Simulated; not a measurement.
## As2PtS2 (heterobilayer): band gap by G0W0 on PBE

Wanted: the gap of As2PtS2 (heterobilayer) with a many-body correction, and the time that it takes.

Method: PBE, then G0W0 on it, plane waves, PAW.

## (1) The structure

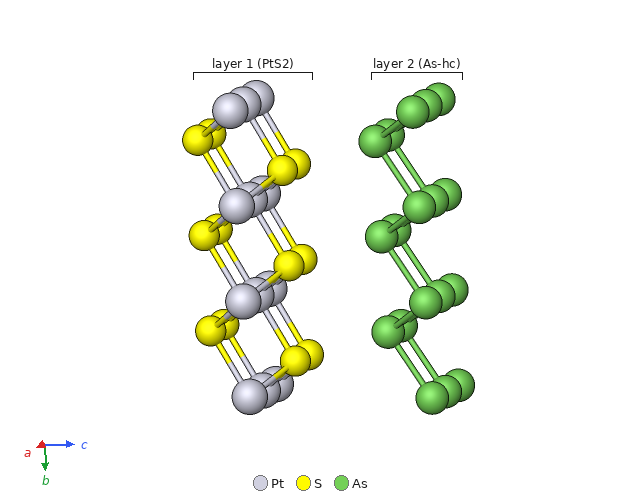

Start, viewed from the side, with the c axis across the page; platinum light grey, sulfur yellow, arsenic green. 2×3×1 cells are drawn. Bonds to atoms that aren't drawn are left out. Some periodic images of atoms are drawn too.

The cell holds 5 atoms: 1 Pt, 2 S and 2 As. Its edges and angles: a = 3.590 Å, b = 3.590 Å, c = 41.300 Å, α = 90.0°, β = 90.0°, γ = 120.0°. Regions: layer 1 (PtS2), 3 atoms (1 Pt and 2 S); layer 2 (As-hc), 2 atoms (2 As). Vacuum lies along c.

The start is a generated structure, not a measured one. In the band run's own cell and settings the largest force is 0.13 eV/Å. Spin-orbit coupling is left out unless a step names it. The Coulomb interaction is cut off across the vacuum.

## (2) Relaxation

The structure is relaxed first.

This step: DFT, PBE-D3(BJ), plane waves, PAW; PAW set soft_1.

Contents of input.yaml:

```yaml
crystal:
  lattice:
    - [3.59, 0.0, 0.0]
    - [-1.795, 3.1090311996, 0.0]
    - [0.0, 0.0, 41.3]
  atoms:
    - { symbol: Pt, position: [0.0, 0.0, 0.4449152542] }
    - { symbol: S, position: [0.3333333333, 0.6666666667, 0.4749394673] }
    - { symbol: S, position: [0.6666666667, 0.3333333333, 0.4148910411] }
    - { symbol: As, position: [0.0, 0.0, 0.5851089589] }
    - { symbol: As, position: [0.6666666667, 0.3333333333, 0.5512106537] }
  periodic: [true, true, false]
kpoints:
  mp_grid: { grid: [6, 6, 1] }
hamiltonian:
  xc: pbe
  dispersion: d3bj
  pseudopotentials: { kind: paw, paw: { folder: soft_1 } }
scf:
  occupations: { method: fermi_dirac, width: 0.02 }
relax:
  f_tol: 0.01
  max_steps: 100
  cell: {}
output:
  write_density: true
  write_potential: true
  elf: true
  volumetric_format: npy
```

The run is started by

```bash
$ dft run input.yaml --threads 4 --pin off --max-ram 17510MiB --backend cpu --events-out ev --progress --plain --runs-dir out
```

Numbers of over 12 decimals in the logs are rounded to 6 here.

The log of the run:

```text
Engine: dft, aarch64-unknown-linux-gnu
Pseudopotentials: kind: paw
Pseudopotential: Pt, paw, valence charge 18, recommended cutoff 420 eV (normal), soft_1/Pt.paw
Pseudopotential: S, paw, valence charge 6, recommended cutoff 420 eV (normal), soft_1/S.paw
Pseudopotential: As, paw, valence charge 15, recommended cutoff 420 eV (normal), soft_1/As.paw
Functional definition: PBE
  parameter kappa = 0.804
  parameter beta = 0.066725
  exchange = pbe_x(kappa = kappa, mu = beta*pi^2/3)
  correlation = pbe_c(beta = beta)
Crystal: 5 atoms, lattice volume = 460.967 Å³
Basis set: ecut = 420 eV, 8845 PW (Γ), exchange–correlation on 48×48×576 points (8 copies of the dense FFT grid, shifted against one another)
Bands: 36, of which v1, the nominal top of the filled ones, is band 30 counted from 1 (29 counted from 0)
Symmetry: 6 space group operations
Space group: P3m1 (ITA 156), of the structure as read, at distance tolerance 7.7e-5 Å
k-points: 7 of 36 (time reversal used)
Non-local potential: Pt, projectors of the file, l = 0: 3, l = 1: 2, l = 2: 2, l = 3: 1
Non-local potential: S, projectors of the file, l = 0: 2, l = 1: 2, l = 2: 1
Non-local potential: As, projectors of the file, l = 0: 2, l = 1: 2, l = 2: 3, l = 3: 1
PAW form: soft (Blöchl's): semilocal exchange-correlation on the pseudo side does not see the compensation charge
PAW one-centre angular grid: Pt, 590 points (default); XC on 64 Gauss nodes
PAW one-centre angular grid: S, 110 points (default); XC on 64 Gauss nodes
PAW one-centre angular grid: As, 590 points (default); XC on 64 Gauss nodes
Initial wavefunctions: pseudopotential atomic-orbital guess
Functional: x = pbe(κ = 0.804, μ = 0.219515), c = pbe(β = 0.066725)
SCF iter   1: F=—  HF=-24045.052850 eV  |F-HF|=—  |Δ(HF+E_count)|=         —  Δρ=3.69e-2  dr2=7.80e0  ethr=3.10e-3  ⟨swp⟩=15.9  Hψ=1727  notcnv=0
preconditioner: auto → Resta (q_TF=auto, 1.942 Å⁻¹)  ε∞=2.3  [insulator: Δε(μ)=1.218 eV  Ē_g=8.456 eV  σ=0.020 eV  W_gap=1.00  n_scr=24 (ndim 8)  ℏωp=9.8 eV  f_vac=0.737  D(μ)=0.00/eV (n_scr^D=0)  ε∞_Penn≈2.3  vacuum switching on, ρ_ref=5.2e-3 e/Å³]
SCF iter   2: F=—  HF=-24044.554152 eV  |F-HF|=—  |Δ(HF+E_count)|=   4.99e-1  Δρ=2.31e-2  dr2=5.57e0  ethr=3.10e-3  ⟨swp⟩=4.6  Hψ=747  notcnv=0  defer=10
preconditioner: auto → LDOS  [insulator: Δε(μ)=0.215 eV  Ē_g=8.900 eV  σ=0.020 eV  W_gap=0.99  n_scr=24 (ndim 8)  ℏωp=9.8 eV  f_vac=0.738  D(μ)=0.10/eV (n_scr^D=2)  ε∞_Penn≈2.2  β→1.0]
SCF iter   3: F=—  HF=-24043.684403 eV  |F-HF|=—  |Δ(HF+E_count)|=   8.70e-1  Δρ=4.95e-3  dr2=5.61e-2  ethr=3.10e-3  ⟨swp⟩=4.0  Hψ=554  notcnv=0  defer=6
SCF iter   4: F=—  HF=-24043.717264 eV  |F-HF|=—  |Δ(HF+E_count)|=   3.29e-2  Δρ=2.93e-3  dr2=4.06e-1  ethr=9.34e-5  ⟨swp⟩=5.3  Hψ=760  notcnv=0  defer=10
SCF iter   5: F=—  HF=-24043.682707 eV  |F-HF|=—  |Δ(HF+E_count)|=   3.46e-2  Δρ=9.06e-4  dr2=2.04e-2  ethr=9.34e-5  ⟨swp⟩=4.6  Hψ=454  notcnv=0  defer=10
SCF iter   6: F=—  HF=-24043.679695 eV  |F-HF|=—  |Δ(HF+E_count)|=   3.01e-3  Δρ=3.88e-4  dr2=4.87e-3  ethr=3.40e-5  ⟨swp⟩=4.0  Hψ=482  notcnv=0  defer=8
SCF iter   7: F=—  HF=-24043.679220 eV  |F-HF|=—  |Δ(HF+E_count)|=   4.76e-4  Δρ=1.84e-4  dr2=1.05e-3  ethr=8.12e-6  ⟨swp⟩=2.6  Hψ=364  notcnv=0  defer=8
SCF iter   8: F=—  HF=-24043.679166 eV  |F-HF|=—  |Δ(HF+E_count)|=   5.31e-5  Δρ=6.23e-5  dr2=6.63e-5  ethr=1.74e-6  ⟨swp⟩=2.4  Hψ=331  notcnv=0  defer=8
SCF iter   9: F=—  HF=-24043.679232 eV  |F-HF|=—  |Δ(HF+E_count)|=   6.52e-5  Δρ=2.51e-5  dr2=5.17e-6  ethr=1.11e-7  ⟨swp⟩=3.0  Hψ=389  notcnv=0  defer=8
SCF iter  10: F=—  HF=-24043.679233 eV  |F-HF|=—  |Δ(HF+E_count)|=   1.39e-6  Δρ=7.96e-6  dr2=8.64e-7  ethr=8.61e-9  ⟨swp⟩=3.3  Hψ=508  notcnv=0  defer=8
SCF iter  11: F=—  HF=-24043.679233 eV  |F-HF|=—  |Δ(HF+E_count)|=   1.61e-7  Δρ=3.98e-6  dr2=1.10e-7  ethr=1.44e-9  ⟨swp⟩=2.9  Hψ=437  notcnv=0  defer=8
SCF iter  12: F=-24043.679233 eV  HF=-24043.679233 eV  |F-HF|=3.14e-9  |Δ(HF+E_count)|=   1.69e-8  Δρ=9.96e-7  dr2=7.79e-9  ethr=1.67e-10  ⟨swp⟩=14.9  Hψ=2335  notcnv=0
SCF 1 converged in 12 iterations: F = -24043.679233 eV  dr2 = 7.79e-9
  greatest PAW one-centre occupation: 1.000 electrons in one spin orbital (limit 2), on the Pt atom at site 0 (counted from 0), in its partial waves of l = 0
relax step   1: F+E_penalty+E_count = -24043.67923293 eV  Δ(F+E_penalty+E_count) = +0.000e0 eV  max|allowed force component| = 2.792e-1 eV/Å  Δτ_max = 0.0000 Å  P = -2.416 N/m  Ω = 460.967 Å³  fix = [c, alpha, beta]  reactions: c +0.000 N/m  (12 SCF iters, dr2 threshold 1.00e-7 eV, accepted)
[... from here on, the SCF cycles and remarks between the steps are left out ...]
relax step   2: F+E_penalty+E_count = -24043.73209380 eV  Δ(F+E_penalty+E_count) = -5.286e-2 eV  max|allowed force component| = 1.171e-1 eV/Å  Δτ_max = 0.1931 Å  P = +0.323 N/m  Ω = 453.964 Å³  energy of the carried Pulay correction = +3.458e-4 eV  fix = [c, alpha, beta]  reactions: c +0.000 N/m  (10 SCF iters, dr2 threshold 5.00e-7 eV, accepted)
relax step   3: F+E_penalty+E_count = -24043.76561925 eV  Δ(F+E_penalty+E_count) = -3.353e-2 eV  max|allowed force component| = 1.092e-1 eV/Å  Δτ_max = 0.1945 Å  P = +0.768 N/m  Ω = 455.318 Å³  energy of the carried Pulay correction = +2.785e-4 eV  fix = [c, alpha, beta]  reactions: c +0.000 N/m  (11 SCF iters, dr2 threshold 5.00e-7 eV, accepted)
relax step   4: F+E_penalty+E_count = -24043.79763919 eV  Δ(F+E_penalty+E_count) = -3.202e-2 eV  max|allowed force component| = 1.503e-1 eV/Å  Δτ_max = 0.1989 Å  P = +0.409 N/m  Ω = 460.191 Å³  energy of the carried Pulay correction = +3.804e-5 eV  fix = [c, alpha, beta]  reactions: c +0.000 N/m  (10 SCF iters, dr2 threshold 5.00e-7 eV, accepted)
relax step   5: F+E_penalty+E_count = -24043.77842799 eV  Δ(F+E_penalty+E_count) = +1.921e-2 eV  max|allowed force component| = 2.397e-1 eV/Å  Δτ_max = 0.1925 Å  P = +0.117 N/m  Ω = 467.280 Å³  energy of the carried Pulay correction = -3.073e-4 eV  fix = [c, alpha, beta]  (10 SCF iters, dr2 threshold 5.00e-7 eV, rejected (line search))
relax step   6: F+E_penalty+E_count = -24043.79631526 eV  Δ(F+E_penalty+E_count) = +1.324e-3 eV  max|allowed force component| = 5.758e-2 eV/Å  Δτ_max = 0.0373 Å  P = -1.042 N/m  Ω = 468.373 Å³  energy of the carried Pulay correction = -3.600e-4 eV  fix = [c, alpha, beta]  (16 SCF iters, rejected (line search))
relax step   7: F+E_penalty+E_count = -24043.79993811 eV  Δ(F+E_penalty+E_count) = -2.299e-3 eV  max|allowed force component| = 2.645e-2 eV/Å  Δτ_max = 0.0182 Å  P = +0.170 N/m  Ω = 461.862 Å³  energy of the carried Pulay correction = -4.383e-5 eV  fix = [c, alpha, beta]  reactions: c +0.000 N/m  (14 SCF iters, accepted)
relax step   8: F+E_penalty+E_count = -24043.80115039 eV  Δ(F+E_penalty+E_count) = -1.212e-3 eV  max|allowed force component| = 3.236e-2 eV/Å  Δτ_max = 0.0375 Å  P = -0.237 N/m  Ω = 464.598 Å³  energy of the carried Pulay correction = -1.773e-4 eV  fix = [c, alpha, beta]  reactions: c -0.000 N/m  (9 SCF iters, dr2 threshold 4.37e-8 eV, accepted)
relax step   9: F+E_penalty+E_count = -24043.80137445 eV  Δ(F+E_penalty+E_count) = -2.241e-4 eV  max|allowed force component| = 1.871e-3 eV/Å  Δτ_max = 0.0028 Å  P = -0.005 N/m  Ω = 463.767 Å³  energy of the carried Pulay correction = -1.368e-4 eV  fix = [c, alpha, beta]  reactions: c -0.000 N/m  (7 SCF iters, dr2 threshold 6.54e-8 eV, accepted)
relax step  10: F+E_penalty+E_count = -24043.80152667 eV  Δ(F+E_penalty+E_count) = -1.522e-4 eV  max|allowed force component| = 1.762e-3 eV/Å  Δτ_max = 0.0000 Å  P = -0.002 N/m  Ω = 463.767 Å³  fix = [c, alpha, beta]  reactions: c -0.000 N/m  stress off target by 2.21e-3 N/m on what of the cell is left free  SCF on the basis re-selected at this cell (its energy is not comparable with the rows above)  (8 SCF iters)
basis re-selected at this cell: Δ(F+E_penalty+E_count) = -1.522e-4 eV, ΔP = +0.002 N/m vs the last step (what re-selecting the basis moved, of the pressure what is left beyond the Pulay correction that the steps carried, after the strain that the cell walked since its last selection, with what the two solves' SCF thresholds leave and, on support functions, any second-order correction that the steps lacked; it is no measure of the basis error at this ecutwfc). The dense FFT grid was sized anew with the basis: this SCF ran on 25×25×288 points, the steps before it on 24×24×288, so part of this shift can come from that change (see relax.cell in the input reference). [rest of the remark cut]
SCF converged after 8 iterations
Free energy (F): -24043.801527 eV
Harris-Foulkes:  -24043.801527 eV  (|F-HF|=8.00e-11)
Internal energy: -24043.801527 eV  (E = F + TS)
E sigma→0 (E₀):  -24043.801527 eV
Entropy (-TS):   -0.000000 eV (-0.000 meV/atom)
Fermi energy:    -4.655310 eV
--- Per-component energies (eV) ---
  E_band       = -1726.637736
  E_kinetic    = 999.340819
  E_local      = -232722.195302  (includes V_loc(G=0)·N_el)
  E_nonlocal   = -513.848116
  E_hartree    = 115827.029085
  E_xc         = -549.961544
  E_vxc        = -582.967212  (∫ρ·V_xc dr)
  E_paw        = -14727.217538  (= ΣΔE_a)
  E_vpaw       = -561.026868  (= ΣTr[D̂ρ^β])
  E_aug_tail   = 0.001120  (compensation charges beyond the density's cutoff)
  E_ewald      = 107644.757078
  E_disp       = -1.707127  (pairwise vdW)
  E_smearing   = -0.000000  (= −TS)
  E_closure    = -0.000000  (closes the sum)
  Σ components = -24043.801527   (vs F -24043.801527, Δ=0.00e0)
--- Forces (eV/Å), atoms counted from 1 ---
  atom   1  Pt     0.00000000    -0.00000000    -0.00048298
  atom   2  S      0.00000000    -0.00000000     0.00176199
  atom   3  S     -0.00000000     0.00000000    -0.00086592
  atom   4  As    -0.00000000    -0.00000000     0.00014311
  atom   5  As     0.00000000     0.00000000    -0.00055726
  max |Σ_I F_I| component: 1.06e-6 eV/Å
--- 2D stress c σ (N/m, compression-positive) ---
       -0.002212      -0.000000      -0.000000
       -0.000000      -0.002212       0.000000
       -0.000000       0.000000      -0.000000
  P = ½ c Tr σ = -0.0022 N/m
--- Band table (eV; the first three rows and the last of 7) ---
  k-point 0: bands = [... 26 lower, -6.6893, -5.7729, -5.7729, -4.9106, -3.2980, -3.2980, -3.2020, -2.0447, ... 2 higher]
  k-point 1: bands = [... 26 lower, -6.7560, -6.3608, -6.2813, -5.2414, -3.8460, -3.5475, -2.9492, -1.4594, ... 2 higher]
  k-point 2: bands = [... 26 lower, -7.5229, -6.9796, -6.9366, -5.9175, -4.3600, -3.5964, -2.9440, -1.6360, ... 2 higher]
  k-point 6: bands = [... 26 lower, -7.9131, -7.3057, -7.0875, -6.7994, -4.3357, -3.8074, -2.5450, -1.1839, ... 2 higher]
  the weakly bound empty levels are not read free of the cell's end (no_gap_told)
--- Relaxed structure (9 steps of the walk, 7 accepted, 1 SCFs on fresh bases) ---
  F+E_penalty+E_count = -24043.80152667 eV   max|allowed force component| = 1.762e-3 eV/Å   (the final SCF, on the basis selected at the relaxed cell)
  cell:  # Å, volume = 463.7673 Å³
    - [3.600889, 0, 0]
    - [-1.800444, 3.118461, 0]
    - [0, 0, 41.3]
  atoms:
    - { symbol: Pt, position: [-2.3684757860264052e-17, -1.480297366145334e-17, 0.455255] }
    - { symbol: S, position: [0.333333, 0.666667, 0.484258] }
    - { symbol: S, position: [0.666667, 0.333333, 0.425521] }
    - { symbol: As, position: [-2.3684757860264052e-17, -1.480297366145334e-17, 0.569491] }
    - { symbol: As, position: [0.666667, 0.333333, 0.536540] }
```

The job ended after 37 s (4 threads of Arm Neoverse V1, shared host; peak memory 0.84 GiB).

Relaxation path:

| step | energy less that of the first step (eV) | largest force component (eV/Å) | volume (Å³) |
| --- | --- | --- | --- |
| 1 | 0.0000 | 0.2792 | 460.97 |
| 2 | -0.0529 | 0.1171 | 453.96 |
| 3 | -0.0864 | 0.1092 | 455.32 |
| 4 | -0.1184 | 0.1503 | 460.19 |
| 5 | -0.0992 | 0.2397 | 467.28 |
| 6 | -0.1171 | 0.0576 | 468.37 |
| 7 | -0.1207 | 0.0264 | 461.86 |
| 8 | -0.1219 | 0.0324 | 464.60 |
| 9 | -0.1221 | 0.0019 | 463.77 |
| 10* | -0.1223 | 0.0018 | 463.77 |

Relaxation steps marked * repeat the geometry before them on a plane-wave basis chosen anew for their cell, so energy and pressure can jump there. Relaxation steps 5, 6 were tried and not accepted.

Forces are held to the 6 operations that the run works with; a distortion that breaks them can't arise in this run.

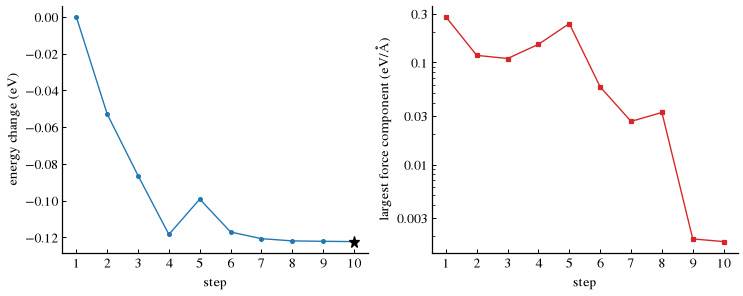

Energy and largest force along the relaxation. Stars mark steps on a basis chosen anew.

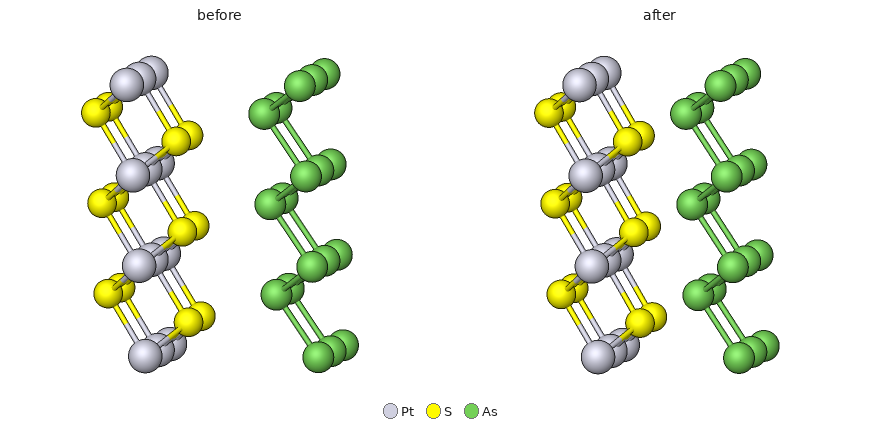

Before and after, at one scale. Bonds to atoms that aren't drawn are left out.

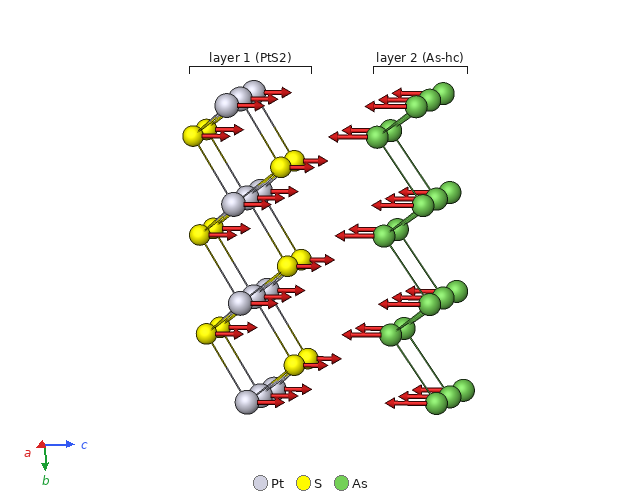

Displacements in the relaxation, exaggerated, measured against the changing cell; the longest in the cell stands for 0.65 Å. Bonds to atoms that aren't drawn are left out. 2×3×1 cells are drawn. Some periodic images of atoms are drawn too.

| cell as run | before | after | change |
| --- | --- | --- | --- |
| a (Å) | 3.590 | 3.601 | +0.3 % |
| b (Å) | 3.590 | 3.601 | +0.3 % |

The atoms that moved most (Å, along periodic axes as changes of fractional coordinates times the final cell, across vacuum about the mean position):

| atom | dx | dy | dz | length |
| --- | --- | --- | --- | --- |
| As4 | 0.000 | 0.000 | -0.645 | 0.645 |
| As5 | 0.000 | 0.000 | -0.606 | 0.606 |
| S3 | 0.000 | 0.000 | 0.439 | 0.439 |
| Pt1 | 0.000 | 0.000 | 0.427 | 0.427 |
| S2 | 0.000 | 0.000 | 0.385 | 0.385 |

The relaxed structure:

```xyz
5
Lattice="3.6009 0.0000 0.0000 -1.8004 3.1185 0.0000 0.0000 0.0000 41.3000" Properties=species:S:1:pos:R:3
Pt    0.0000    0.0000   18.8020
S     0.0000    2.0790   19.9999
S     1.8004    1.0395   17.5740
As    0.0000    0.0000   23.5200
As    1.8004    1.0395   22.1591
```

(Continued in part 2 of 3.)

[Paths, hosts, dates, memory and timing lines, banners, echoed tables and standing remarks are left out of the program output.]

[Logs are printed without paths, hosts, clocks, repeated set-up lines and the standing remarks that a program may print on its own settings, such as how far it seeks lower states.]

[Runs of the session that timed out or met a known fault of the program may be left out.]

[Cells called generated may have been cut or substituted from an entry of the Crystallography Open Database or the Materials Project.]

[Hosts, paths, dates, database ids (printed as entryN), source tags and the programs' standing remarks are cut or masked in the printed files.]
